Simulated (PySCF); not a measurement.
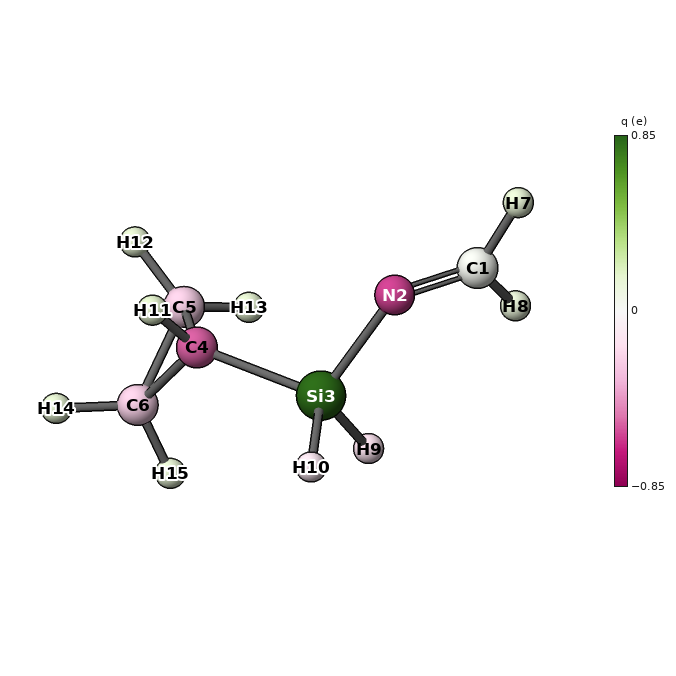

Atoms are coloured by their Mulliken charges. The computed structure is the end point of a PBE0-D3(BJ)/def2-SVP optimisation. No frequency run is at hand to confirm it as a minimum. Level of theory: PBE0/pcSseg-1 in dimethylsulfoxide (IEF-PCM) (PySCF 2.14.0).

Give the Mulliken charges atom by atom.

```json
{"atom": "C1", "value (e)": "0.03"}
{"atom": "N2", "value (e)": "−0.60"}
{"atom": "Si3", "value (e)": "0.81"}
{"atom": "C4", "value (e)": "−0.55"}
{"atom": "C5", "value (e)": "−0.23"}
{"atom": "C6", "value (e)": "−0.23"}
{"atom": "H7", "value (e)": "0.14"}
{"atom": "H8", "value (e)": "0.12"}
{"atom": "H9", "value (e)": "−0.14"}
{"atom": "H10", "value (e)": "−0.11"}
{"atom": "H11", "value (e)": "0.17"}
{"atom": "H12", "value (e)": "0.15"}
{"atom": "H13", "value (e)": "0.15"}
{"atom": "H14", "value (e)": "0.15"}
{"atom": "H15", "value (e)": "0.15"}
```

Mulliken values depend strongly on the basis set and can even reverse the polarity of a bond.

Time and hardware: the PBE0/pcSseg-1 NMR shielding run behind this (15 atoms in its input) took 36 s on one thread (processor not recorded).
